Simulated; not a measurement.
A series of calculations on SnNH₆Cl

## 1. Relaxation

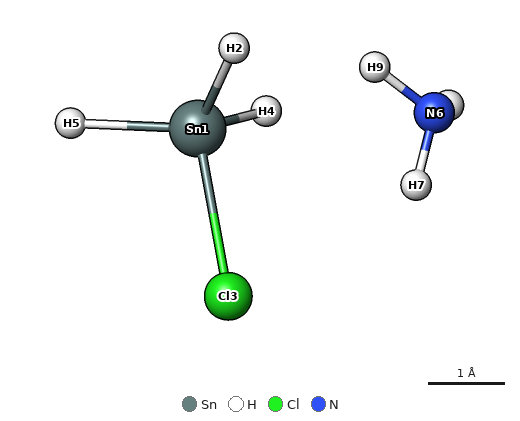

Starting structure of SnNH₆Cl. Style: ball-and-stick. Shown at a tilt.

The run was meant to prepare an end point of a later path (reaction) calculation, from a guessed geometry; whether the relaxed structure still is that end point isn't judged here.

Level of theory: RHF/def2-SVP.

The input:
```yaml
crystal:
  periodic: [false, false, false]
  atoms:
    - { symbol: Sn, position_ang: [-0.109966, -0.189194, -0.074983] }
    - { symbol: H, position_ang: [-0.026303, -0.097761, 1.646174] }
    - { symbol: Cl, position_ang: [2.109871, -0.391356, -0.873763] }
    - { symbol: H, position_ang: [-0.770435, 1.211896, -0.77025] }
    - { symbol: H, position_ang: [-0.90164, -1.601563, -0.600381] }
    - { symbol: "N", position_ang: [1.413871, 2.27796, 1.52553] }
    - { symbol: H, position_ang: [2.161635, 1.857758, 1.003737] }
    - { symbol: H, position_ang: [0.852529, 2.837772, 0.910632] }
    - { symbol: H, position_ang: [0.839339, 1.537387, 1.938704] }
basis:
  gaussian: { orbitals: def2-SVP }
hamiltonian:
  xc: hf
relax:
  f_tol: 0.03
  max_steps: 50
```

Launched with:
```bash
dft run input.yaml --threads 2 --pin off --max-ram 3072MiB --backend cpu --events-out ev --progress --plain --runs-dir out
```

Question: Predict the outcome.

Answer: After 8 geometry steps the energy has fallen by 0.241 eV. The largest force component goes from 1.1 to 0.025 eV/Å. The atom that moves furthest after the best rigid fit is H9 (0.79 Å). By element the largest moves are H 0.79 Å, N 0.47 Å, Sn 0.36 Å, Cl 0.18 Å. Among the contacts that change: Sn1–H2 1.726 → 1.699 Å, N6–H9 1.024 → 1.005 Å. The run took 11 s on 2 threads of AMD EPYC 7B13 (Zen 3), on a shared host, peak memory 0.19 GiB.

Step by step:

```
step  E − E(0), eV  largest force component, eV/Å
   0        0.0000                         1.1164
   1       -0.1455                         0.3103
   2       -0.2005                         0.3222
   3       -0.2302                         0.1696
   4       -0.2361                         0.0563
   5       -0.2400                         0.0251
   6       -0.2405                         0.0417
   7       -0.2408                         0.0353
   8       -0.2410                         0.0248
```

Final geometry:

```xyz
9

Sn   -0.2974   -0.4780   -0.1931
H    -0.3792   -0.6136    1.4990
Cl    2.0026   -0.4660   -0.7556
H    -0.9361    0.9917   -0.7594
H    -0.9677   -1.8254   -0.9831
N     1.6969    2.6455    1.5816
H     2.2219    2.0051    1.0117
H     0.9917    3.0683    1.0042
H     1.2362    2.1153    2.3002
```

After the run, drawn alike:

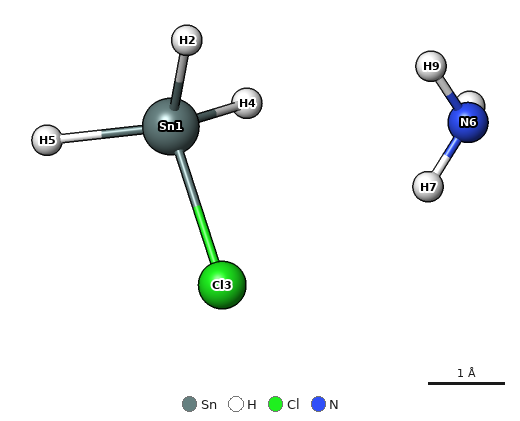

Limits of the set-up: Hartree-Fock leaves out electron correlation.

## 2. Relaxation

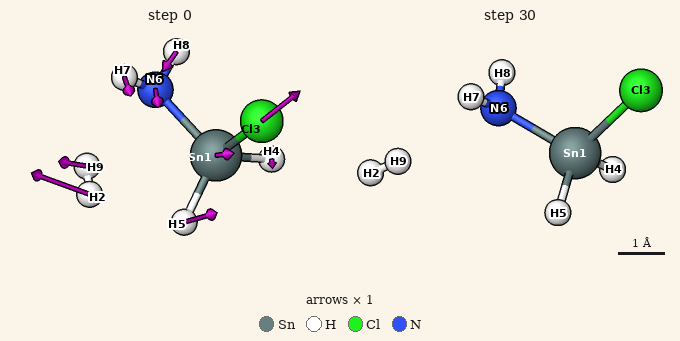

The structure of SnNH6Cl before (left) and after (right) a relaxation, at one scale. The purple arrows give the displacements, at their true length.

Style: ball-and-stick. Shown at a tilt.

The run was meant to prepare an end point of a later path (reaction) calculation, from a guessed geometry; whether the relaxed structure still is that end point isn't judged here.

All numbers below come from RHF/def2-SVP. Settings: no spin polarisation; force threshold 0.03 eV/Å; at most 50 steps.

**Summarise the run.**

H2 moves most after the best rigid fit: 2.04 Å. By element the largest moves are H 2.04 Å, Cl 1.17 Å, N 0.67 Å, Sn 0.55 Å. Among the contacts that change: Sn1–N6 2.071 → 2.013 Å, H2–H9 0.710 → 0.748 Å, Sn1–H5 1.687 → 1.697 Å. Bond angles that change, for instance: H5–Sn1–N6 114.8° → 109.0°, Sn1–N6–H8 112.4° → 117.4°, Sn1–N6–H7 114.8° → 117.4°. The energy falls by 31.6 kJ/mol in 27 accepted moves (30 points after the start). Largest force component: 1.5 eV/Å at the start, 0.018 eV/Å at the end. The line search rejected the trial steps at points 11, 17, 22 of the run, counted from 0. The forces were under the threshold at step 6 (counted from 0), but the run went on from there. The run took 35 s on 2 threads of AMD EPYC 7B13 (Zen 3), with other jobs on the host, peak memory 0.2 GiB.

Limits of the set-up: the start holds two separate molecules, 2.3 Å apart at their closest, whose relative position is a soft coordinate and is computed without a dispersion correction; Hartree-Fock leaves out electron correlation.

## 3. Path

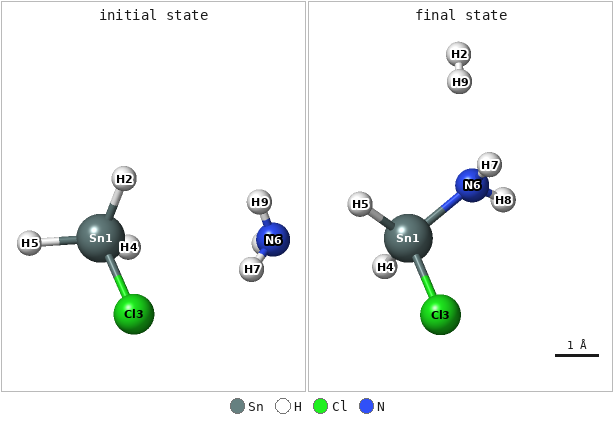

The two relaxed end points of a path for SnNH$_{6}$Cl, made up at the start of SnH₃Cl and NH3. The picture is a ball-and-stick view, seen at a tilt.

These are results of RHF/def2-SVP, not measurements.

Run with 7 movable images; climbing image; force threshold 0.05 eV/Å; iteration limit 60.

Start:
```xyz
9

Sn   -0.2936   -0.4784   -0.1973
H    -0.3774   -0.6179    1.4943
Cl    2.0072   -0.4601   -0.7565
H    -0.9347    0.9911   -0.7613
H    -0.9597   -1.8255   -0.9913
N     1.6915    2.6455    1.5872
H     2.2187    2.0075    1.0166
H     0.9861    3.0681    1.0097
H     1.2309    2.1126    2.3039
```

End:
```xyz
9

Sn    0.4125    0.1895   -0.8004
H    -0.3824    1.6117    4.0151
Cl    1.8806    0.2396   -2.6639
H    -1.0236    0.9326   -1.3145
H     0.2970   -1.4394   -0.3407
N     1.1869    1.2486    0.7269
H     2.0283    0.9003    1.1507
H     1.2727    2.2420    0.6045
H    -0.1030    1.5181    3.3277
```

### What barrier does the band find between them, and by what path?

Forward barrier 2.30 eV, backward barrier 1.80 eV, with image 4 at the top; the reaction energy is +0.50 eV. Breaking: N6–H9 (1.00 → 1.27 at the top → 2.92 Å), Sn1–H2 (1.70 → 2.24 at the top → 5.08 Å). Forming: H2–H9 (3.27 → 1.08 at the top → 0.75 Å), Sn1–N6 (4.11 → 2.15 at the top → 2.01 Å). The band converged in 28 iterations. The largest component of the band force went from 22 to 0.033 eV/Å. The climbing image converged on the top of the path. Its vibrational analysis gives one imaginary mode (1952i cm⁻¹), as a transition state must have.

Energies of the converged images:

| image | path (Å) | E (eV) |
| --- | --- | --- |
| 0 | 0.00 | 0.000 |
| 1 | 1.19 | 0.033 |
| 2 | 2.38 | 0.187 |
| 3 | 3.56 | 0.540 |
| 4 | 4.75 | 2.295 |
| 5 | 5.81 | 0.700 |
| 6 | 6.87 | 0.513 |
| 7 | 7.93 | 0.500 |
| 8 | 8.98 | 0.495 |

The geometry at the top of the path:

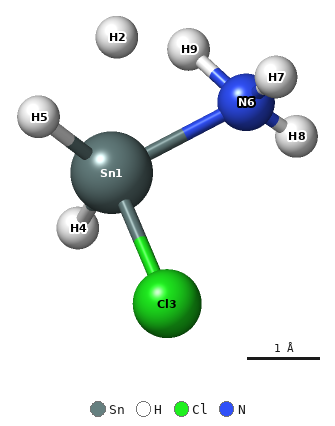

Limits of the set-up: the start holds two separate molecules, 3.0 Å apart at their closest, whose relative position is a soft coordinate and is computed without a dispersion correction; Hartree-Fock leaves out electron correlation.
